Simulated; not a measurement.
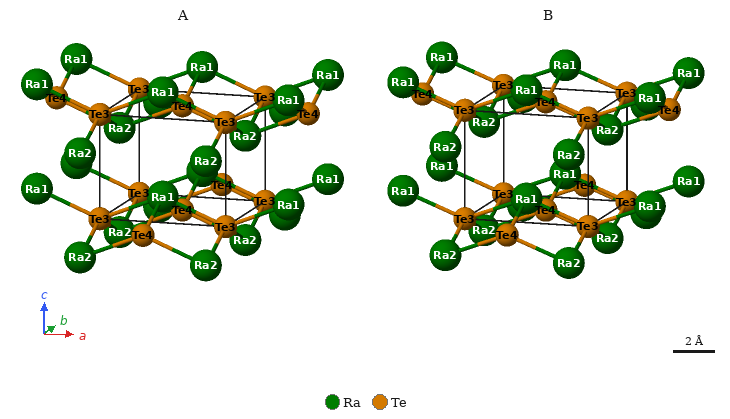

Two geometries of a crystal of RaTe (built on the PbO type) (coarse preliminary run), drawn at one scale. One is the start of a relaxation, the other its converged end. Style: ball-and-stick. Shown: the cell of the calculation, slightly off an axis.

Method: DFT PBE, scalar-relativistic, plane waves, PAW. Settings: plane-wave cutoff 600 eV; k-point mesh 4 × 4 × 4; occupations gaussian; smearing width 0.05 eV; no spin polarisation; cell relaxed at fixed volume; force threshold 0.04 eV/Å; at most 40 steps.

Q: Which one is relaxed?

A: Structure A is the relaxed one. Case: volume 57.534 Å^3/atom. The largest moves relative to the cell, 0.15 Å, are those of Ra1 and Ra2. Ra1 goes along +c. Te stays in place. The drawn cell changes at constant volume: a = b 6.455 → 6.581 Å (+2.0 %), c 5.524 → 5.313 Å (−3.8 %). Some distances before and after: Ra1–Te3 3.452 → 3.549 Å. Among the angles between lasting bonds that change: Te3–Ra1–Te3 138.4° → 136.0°, Ra1–Te3–Ra1 138.4° → 136.0°. The space group stays P4/nmm (No. 129). The energy falls by 77.2 meV per cell of the calculation in 2 accepted moves (3 points after the start). The largest force component goes from 0.25 to 0.0048 eV/Å. Pressure: 0.15 GPa at the start and −1.35 GPa at the end. The SCF was repeated once at an unchanged geometry on a basis and grid sized afresh for the cell, which shifted the energy by less than 0.05 meV per cell of the calculation at most. The run took 24 s on 2 threads of Intel(R) Xeon(R) 6975P-C (Granite Rapids), with other jobs on the host, peak memory 1.1 GiB.
